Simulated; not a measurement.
# Squeezing and shearing wurtzite SiC, size series (200 atoms)

How stiff is wurtzite SiC, size series (200 atoms), and how do its levels respond to strain?

Calculated with an electronic-structure code; Kohn-Sham DFT, PBE, PAW (set soft_1), plane waves.

## (1) The starting structure

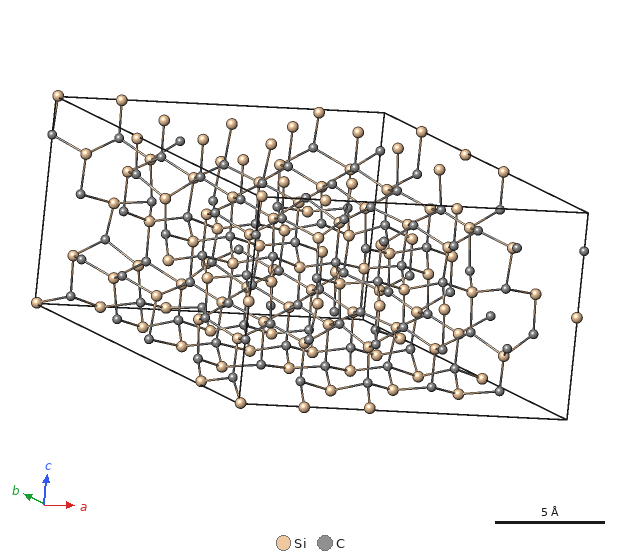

The cell as given, slightly off an axis (silicon light orange, carbon grey). Bonds to atoms that aren't drawn are left out. Some periodic images of atoms are drawn too.

The cell holds 200 atoms: 100 Si and 100 C. Cell: a = 15.380 Å, b = 15.380 Å, c = 10.096 Å, α = 90.0°, β = 90.0°, γ = 120.0°. It derives from SiC (wurtzite), repeated 5×5×2. Wurtzite SiC (a = 3.076 Å, c = 5.048 Å), 5 x 5 x 2 conventional cells; every coordinate displaced by a Gaussian of 0.08 Å.

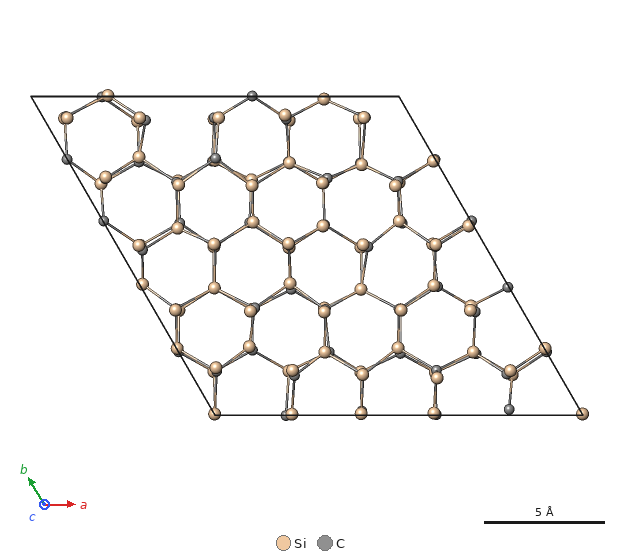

A slice 6 Å thick through the middle of the cell. Bonds to atoms that aren't drawn are left out.

Limits known from the start: The Brillouin zone is sampled at Γ only.

## (2) Single point at the start

The forces at the start show how far the geometry lies from a minimum of this functional.

Contents of input.yaml:

```yaml
crystal:
  lattice:
    - [15.38, 0.0, 0.0]
    - [-7.69, 13.31947, 0.0]
    - [0.0, 0.0, 10.096]
  atoms:
    - { symbol: Si, position: [0.0072, 0.00252, 0.00204] }
    - { symbol: C, position: [0.06298, 0.13689, 0.06488] }
    - { symbol: Si, position: [0.06554, 0.13664, 0.25402] }
    - { symbol: C, position: [0.00401, 0.00547, 0.30757] }
    - { symbol: Si, position: [0.00079, 0.00345, 0.49234] }
    - { symbol: C, position: [0.0732, 0.13752, 0.56027] }
    - { symbol: Si, position: [0.07697, 0.14874, 0.75154] }
    - { symbol: C, position: [0.00134, 0.00285, 0.81427] }
    - { symbol: Si, position: [0.01074, 0.20269, 0.01031] }
    - { symbol: C, position: [0.07422, 0.3262, 0.06461] }
    - { symbol: Si, position: [0.06617, 0.32833, 0.25338] }
    - { symbol: C, position: [0.00073, 0.19843, 0.31816] }
    - { symbol: Si, position: [0.00195, 0.20921, 0.50632] }
    - { symbol: C, position: [0.06051, 0.33428, 0.55802] }
    - { symbol: Si, position: [0.05747, 0.32962, 0.75984] }
    - { symbol: C, position: [0.00452, 0.2085, 0.82131] }
    - { symbol: Si, position: [0.9964, 0.40915, 7.0e-05] }
    - { symbol: C, position: [0.04578, 0.52075, 0.06232] }
    - { symbol: Si, position: [0.06324, 0.53251, 0.26758] }
    - { symbol: C, position: [0.99682, 0.40124, 0.30716] }
    - { symbol: Si, position: [0.00859, 0.41061, 0.49381] }
    - { symbol: C, position: [0.06177, 0.51763, 0.57335] }
    - { symbol: Si, position: [0.05923, 0.53247, 0.73754] }
    - { symbol: C, position: [0.99351, 0.40321, 0.81957] }
    - { symbol: Si, position: [0.00088, 0.6026, 0.98921] }
    - { symbol: C, position: [0.07736, 0.7277, 0.06101] }
    - { symbol: Si, position: [0.0534, 0.7261, 0.25922] }
    - { symbol: C, position: [0.00215, 0.60928, 0.32213] }
    - { symbol: Si, position: [0.98626, 0.59369, 0.50116] }
    - { symbol: C, position: [0.07281, 0.74214, 0.57509] }
    - { symbol: Si, position: [0.07642, 0.74682, 0.76492] }
    - { symbol: C, position: [0.00939, 0.60361, 0.81649] }
    [... 162 atom lines left out ...]
    - { symbol: Si, position: [0.85789, 0.93131, 0.25201] }
    - { symbol: C, position: [0.791, 0.7912, 0.31099] }
    - { symbol: Si, position: [0.79186, 0.78582, 0.49386] }
    - { symbol: C, position: [0.87636, 0.93462, 0.56129] }
    - { symbol: Si, position: [0.87184, 0.93399, 0.74782] }
    - { symbol: C, position: [0.79851, 0.80131, 0.81376] }
kpoints:
  mp_grid: { grid: [1, 1, 1] }
hamiltonian:
  xc: pbe
  pseudopotentials: { kind: paw, paw: { folder: soft_1 } }
scf:
  occupations: { method: fixed }
output:
  forces: true
```

Started as:

```
$ dft run input.yaml --threads 4 --pin off --max-ram 8192MiB --backend cpu --events-out ev --progress --plain --runs-dir out
```

Numbers of over 12 decimals in the logs are rounded to 6 here.

What it wrote:

```text
[...]
Pseudopotentials: kind: paw
Pseudopotential: Si, paw, valence charge 4, recommended cutoff 420 eV (normal), soft_1/Si.paw
Pseudopotential: C, paw, valence charge 4, recommended cutoff 420 eV (normal), soft_1/C.paw
[... 5 lines on functional and potentials left out ...]
Crystal: 200 atoms, lattice volume = 2068.200 Å³
Basis set: ecut = 420 eV, 40401 PW (Γ), exchange–correlation on 216×216×144 points (8 copies of the dense FFT grid, shifted against one another)
Bands: 600, of which v1, the nominal top of the filled ones, is band 400 counted from 1 (399 counted from 0)
Symmetry: 1 space group operations
Space group: P1 (ITA 1), of the structure as read, at distance tolerance 1.3e-4 Å
k-points: 1
[... 5 lines on functional and potentials left out ...]
Initial density: superposition of atomic densities (chi_scale 0.1, normalization cell, long waves kept (reshape's long-wave potential 0.07 eV rms))
Initial wavefunctions: pseudopotential atomic-orbital guess
[...]
SCF iter   1: F=—  HF=-88827.249767 eV  |F-HF|=—  |Δ(HF+E_count)|=         —  Δρ=1.44e-1  dr2=5.32e2  ethr=3.10e-3  ⟨swp⟩=5.0  Hψ=2032  notcnv=0  defer=194
preconditioner: auto → Resta (q_TF=auto, 2.329 Å⁻¹)  ε∞=4.3  [insulator: Δε(μ)=3.720 eV  Ē_g=12.691 eV  n_scr=438 (ndim 8)  ℏωp=23.1 eV  f_vac=0.000  ε∞_Penn≈4.3]
SCF iter   2: F=—  HF=-88673.763922 eV  |F-HF|=—  |Δ(HF+E_count)|=    1.53e2  Δρ=4.75e-2  dr2=4.16e1  ethr=3.10e-3  ⟨swp⟩=4.0  Hψ=1327  notcnv=0  defer=194
SCF iter   3: F=—  HF=-88664.501991 eV  |F-HF|=—  |Δ(HF+E_count)|=    9.26e0  Δρ=1.92e-2  dr2=5.10e0  ethr=3.10e-3  ⟨swp⟩=2.0  Hψ=841  notcnv=0  defer=120
automatic band count: iteration 3 solves 526 bands in place of 600: the levels show a gap, and the empty bands left out lie too high to hold charge; the band table lists the bands solved (type scf.n_extra_bands for more)
SCF iter   4: F=—  HF=-88664.159195 eV  |F-HF|=—  |Δ(HF+E_count)|=   3.43e-1  Δρ=2.82e-3  dr2=1.97e-1  ethr=6.38e-4  ⟨swp⟩=3.0  Hψ=808  notcnv=0  defer=124
SCF iter   5: F=—  HF=-88664.170326 eV  |F-HF|=—  |Δ(HF+E_count)|=   1.11e-2  Δρ=1.04e-3  dr2=2.27e-2  ethr=2.46e-5  ⟨swp⟩=3.0  Hψ=811  notcnv=0  defer=124
[...]
SCF iter  10: F=—  HF=-88664.187063 eV  |F-HF|=—  |Δ(HF+E_count)|=   5.22e-7  Δρ=2.71e-6  dr2=1.73e-7  ethr=1.76e-10  ⟨swp⟩=2.0  Hψ=807  notcnv=0  defer=121
SCF iter  11: F=-88664.187063 eV  HF=-88664.187063 eV  |F-HF|=4.37e-10  |Δ(HF+E_count)|=   6.03e-8  Δρ=7.46e-7  dr2=1.35e-8  ethr=1.25e-11  ⟨swp⟩=5.0  Hψ=1631  notcnv=0
SCF 1 converged in 11 iterations: F = -88664.187063 eV  dr2 = 1.35e-8
[...]
SCF converged after 11 iterations
Free energy (F): -88664.187063 eV
Harris-Foulkes:  -88664.187063 eV  (|F-HF|=4.37e-10)
Internal energy: -88664.187063 eV  (E = F + TS)
E sigma→0 (E₀):  -88664.187063 eV
Fermi energy:    10.083442 eV
--- Per-component energies (eV) ---
[...]
Σ components = -88664.187063   (vs F -88664.187063, Δ=0.00e0)
--- Forces (eV/Å), atoms counted from 1 ---
  atom   1  Si    -2.83689117     0.58865581     0.07700626
  atom   2  C      5.36580409    -2.88927547     0.68260045
  atom   3  Si     1.28860457     0.16187648    -0.86958801
  atom   4  C     -2.95166735    -0.88237299     0.86958617
[...]
atom 200  C     -0.58696637    -1.30211546    -3.22233619
  max |Σ_I F_I| component: 2.88e-5 eV/Å
```

Elapsed: 30 s, on 4 threads of AMD EPYC 9B14 (Zen 4), shared host; peak memory 3.2 GiB; 1.8 min of CPU time.

In the SCF lines HF is the Harris–Foulkes energy and dr2 the Hartree energy of the density residual, in eV; the loop may stop once dr2 is under the threshold and the program's other checks hold. Hψ counts applications of the Hamiltonian.

The r.m.s. force at the start is 2.5 eV/Å.

## (3) Cell and atoms relaxed

Cell and atoms are freed together, to release stress as well as forces.

Contents of input.yaml:

```yaml
crystal:
  lattice:
    - [15.38, 0.0, 0.0]
    - [-7.69, 13.31947, 0.0]
    - [0.0, 0.0, 10.096]
  atoms:
    [... the 200 atom lines of step 2 ...]
kpoints:
  mp_grid: { grid: [1, 1, 1] }
hamiltonian:
  xc: pbe
  pseudopotentials: { kind: paw, paw: { folder: soft_1 } }
scf:
  occupations: { method: fixed }
output:
  forces: true
relax:
  f_tol: 0.05
  max_steps: 150
  cell: {}
```

What it wrote:

```text
[...]
Crystal: 200 atoms, lattice volume = 2068.200 Å³
Basis set: ecut = 420 eV, 40401 PW (Γ), exchange–correlation on 216×216×144 points (8 copies of the dense FFT grid, shifted against one another)
Bands: 600, of which v1, the nominal top of the filled ones, is band 400 counted from 1 (399 counted from 0)
Symmetry: 1 space group operations
[...]
k-points: 1
[...]
SCF iter   1: F=—  HF=-88827.249767 eV  |F-HF|=—  |Δ(HF+E_count)|=         —  Δρ=1.44e-1  dr2=5.32e2  ethr=3.10e-3  ⟨swp⟩=5.0  Hψ=2032  notcnv=0  defer=194
[...]
SCF iter   5: F=—  HF=-88664.170369 eV  |F-HF|=—  |Δ(HF+E_count)|=   1.12e-2  Δρ=1.04e-3  dr2=2.27e-2  ethr=2.46e-5  ⟨swp⟩=3.0  Hψ=811  notcnv=0  defer=124
[...]
SCF iter  10: F=—  HF=-88664.187063 eV  |F-HF|=—  |Δ(HF+E_count)|=   5.22e-7  Δρ=2.71e-6  dr2=1.73e-7  ethr=1.76e-10  ⟨swp⟩=2.0  Hψ=807  notcnv=0  defer=121
SCF iter  11: F=-88664.187063 eV  HF=-88664.187063 eV  |F-HF|=4.66e-10  |Δ(HF+E_count)|=   6.03e-8  Δρ=7.46e-7  dr2=1.35e-8  ethr=1.25e-11  ⟨swp⟩=5.0  Hψ=1631  notcnv=0
SCF 1 converged in 11 iterations: F = -88664.187063 eV  dr2 = 1.35e-8
[...]
relax step   1: F+E_penalty+E_count = -88664.18706292 eV  Δ(F+E_penalty+E_count) = +0.000e0 eV  max|allowed force component| = 1.118e1 eV/Å  Δτ_max = 0.0000 Å  P = +9.460 GPa  Ω = 2068.200 Å³  (11 SCF iters, dr2 threshold 1.00e-7 eV, accepted)
[...]
relax step   2: F+E_penalty+E_count = -88700.76954393 eV  Δ(F+E_penalty+E_count) = -3.658e1 eV  max|allowed force component| = 5.342e0 eV/Å  Δτ_max = 0.1955 Å  P = +3.621 GPa  Ω = 2086.448 Å³  energy of the carried Pulay correction = -1.647e-2 eV  (7 SCF iters, dr2 threshold 2.00e-5 eV, accepted)
[...]
relax step   3: F+E_penalty+E_count = -88714.16607028 eV  Δ(F+E_penalty+E_count) = -1.340e1 eV  max|allowed force component| = 1.499e-1 eV/Å  Δτ_max = 0.1900 Å  P = +0.291 GPa  Ω = 2098.661 Å³  energy of the carried Pulay correction = -2.741e-2 eV  (6 SCF iters, dr2 threshold 2.00e-5 eV, accepted)
[...]
relax step   4: F+E_penalty+E_count = -88714.17498318 eV  Δ(F+E_penalty+E_count) = -8.913e-3 eV  max|allowed force component| = 2.641e-3 eV/Å  Δτ_max = 0.0059 Å  P = +0.007 GPa  Ω = 2101.416 Å³  energy of the carried Pulay correction = -2.987e-2 eV  (5 SCF iters, dr2 threshold 1.40e-6 eV, accepted)
relax step   5: F+E_penalty+E_count = -88714.20382948 eV  Δ(F+E_penalty+E_count) = -2.885e-2 eV  max|allowed force component| = 2.624e-3 eV/Å  Δτ_max = 0.0000 Å  P = +0.033 GPa  Ω = 2101.416 Å³  stress off target by 5.82e-2 GPa  SCF on the basis re-selected at this cell (its energy is not comparable with the rows above)  (5 SCF iters)
[...]
relax step   6: F+E_penalty+E_count = -88714.20360885 eV  Δ(F+E_penalty+E_count) = +2.206e-4 eV  max|allowed force component| = 2.018e-4 eV/Å  Δτ_max = 0.0002 Å  P = -0.002 GPa  Ω = 2101.756 Å³  energy of the carried Pulay correction = -3.007e-4 eV  (5 SCF iters, accepted)
[...]
relax step   7: F+E_penalty+E_count = -88714.20466817 eV  Δ(F+E_penalty+E_count) = -1.059e-3 eV  max|allowed force component| = 2.056e-4 eV/Å  Δτ_max = 0.0000 Å  P = -0.002 GPa  Ω = 2101.756 Å³  stress off target by 4.90e-3 GPa  SCF on the basis re-selected at this cell (its energy is not comparable with the rows above)  (4 SCF iters)
[...]
SCF converged after 4 iterations
Free energy (F): -88714.204668 eV
[...]
Internal energy: -88714.204668 eV  (E = F + TS)
E sigma→0 (E₀):  -88714.204668 eV
Fermi energy:    9.435693 eV
[...]
Σ components = -88714.204668   (vs F -88714.204668, Δ=0.00e0)
--- Forces (eV/Å), atoms counted from 1 ---
  atom   1  Si    -0.00008087    -0.00000221    -0.00007450
  atom   2  C      0.00008848    -0.00006293     0.00009712
  atom   3  Si    -0.00001361    -0.00003819    -0.00016913
  atom   4  C     -0.00000525    -0.00000087     0.00012457
[...]
atom 200  C      0.00003629    -0.00001528     0.00008571
  max |Σ_I F_I| component: 4.15e-6 eV/Å
--- Stress (GPa, compression-positive) ---
       -0.004897      -0.000010       0.000042
       -0.000010      -0.004801      -0.000018
        0.000042      -0.000018       0.003409
  P = ⅓ Tr σ = -0.0021 GPa (-0.021 kbar)
--- Relaxed structure (5 steps of the walk, 5 accepted, 2 SCFs on fresh bases) ---
  F+E_penalty+E_count = -88714.20466817 eV   max|allowed force component| = 2.056e-4 eV/Å   (the final SCF, on the basis selected at the relaxed cell)
  cell:  # Å, volume = 2101.7562 Å³
    - [15.459719, -1.568622012765682e-7, -1.0088952561901974e-6]
    - [-7.729860, 13.388504, 1.276124814225259e-6]
    - [-6.622761057539813e-7, 5.849221381308789e-7, 10.154269]
  atoms:
    - { symbol: Si, position: [-0.000388256, -9.848142658803064e-5, 0.000810861] }
    - { symbol: C, position: [0.066278, 0.133235, 0.062674] }
    - { symbol: Si, position: [0.066278, 0.133235, 0.250812] }
    - { symbol: C, position: [-0.000389085, -9.87781037285645e-5, 0.312674] }
[...]
- { symbol: C, position: [0.799611, 0.799901, 0.812674] }
```

It took 2.3 min on 4 threads; peak memory 3.2 GiB.

The relaxation converged after 5 steps, with a largest force component of 2.1e-4 eV/Å.

(Part 1 of 3 ends here.)

[Logs are printed without paths, hosts, clocks, repeated set-up lines and the standing remarks that a program may print on its own settings, such as how far it seeks lower states.]

[Hosts, paths, dates, database ids (printed as entryN), source tags and the programs' standing remarks are cut or masked in the printed files.]
